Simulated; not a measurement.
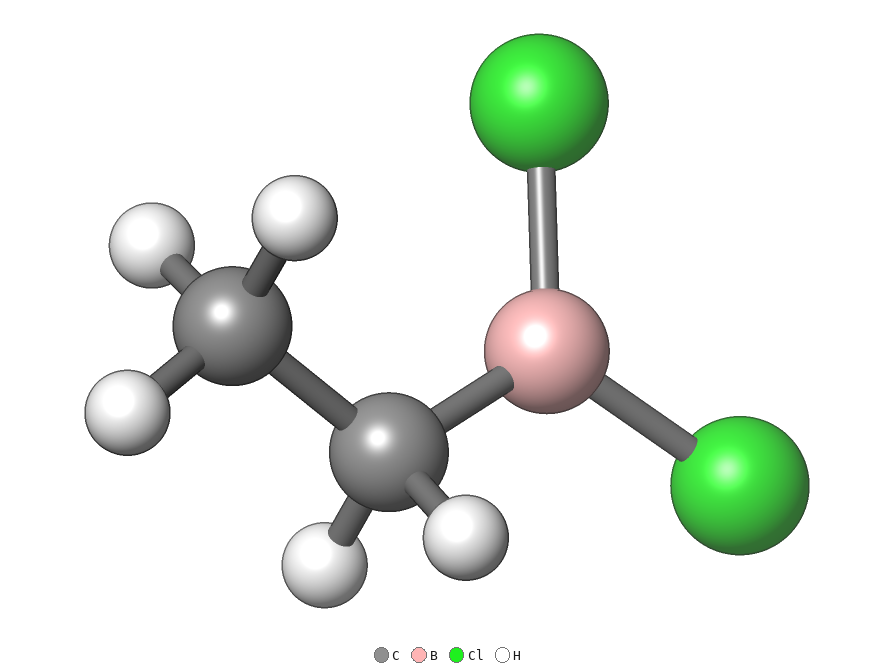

The geometry was computed by an optimisation with PBE-D4/def2-SVP. No frequency run is at hand to confirm it as a minimum. Properties computed with RKS PBE-D4/def2-SVP.

### Estimate the dispersion correction.

−22.6 kJ/mol.

### Give the dipole moment at this level.

1.28 D.

A run of the calculation behind this (10 atoms in its input) took 23 s (wall time) on 4 threads of Arm Neoverse V1. The host was shared, so the time is rough. The program was a development build.
